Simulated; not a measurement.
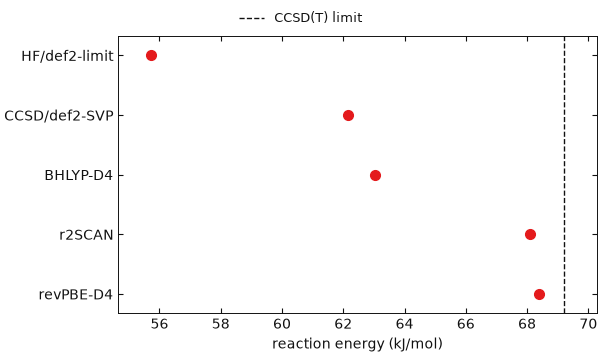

Electronic reaction energy of C₇H₈O (Cc1ccccc1O) + SnH₄SeO ([OH][SnH2][SeH]) → CH₆OSeSn (C[O][SnH2][SeH]) + C₆H₆O (Oc1ccccc1) (SMILES in brackets) at several levels (functionals in def2-TZVPP unless a basis is named), isolated molecules at PBE0-D4 triple-zeta geometries, minima by their frequencies, no zero-point or thermal terms. The line is frozen-core CCSD(T) at the basis limit (MP2 extrapolated from triple and quadruple zeta, plus CCSD(T) less MP2 in a smaller set). No dispersion term is added to r2SCAN. The distance of CCSD/def2-SVP to the limit includes basis error. Core potentials past Kr.

Question: What range do the values span, the line included?

Answer: From 55.7 kJ/mol (HF/def2-limit) to 69.2 kJ/mol (CCSD(T) limit).

Question: Give the values.

Answer:
| level | kJ/mol | less CCSD(T) limit |
| --- | --- | --- |
| HF/def2-limit | 55.7 | −13.5 |
| CCSD/def2-SVP | 62.2 | −7.0 |
| BHLYP-D4 | 63.0 | −6.2 |
| r2SCAN | 68.1 | −1.1 |
| revPBE-D4 | 68.4 | −0.8 |
| CCSD(T) limit | 69.2 | 0.0 |

Note: no scalar relativity up to krypton; outer-core shells are correlated without core-valence functions, which makes the correlated values less sure; spin-orbit coupling is left out, and with Sn it can shift these values; one conformer of each flexible molecule.
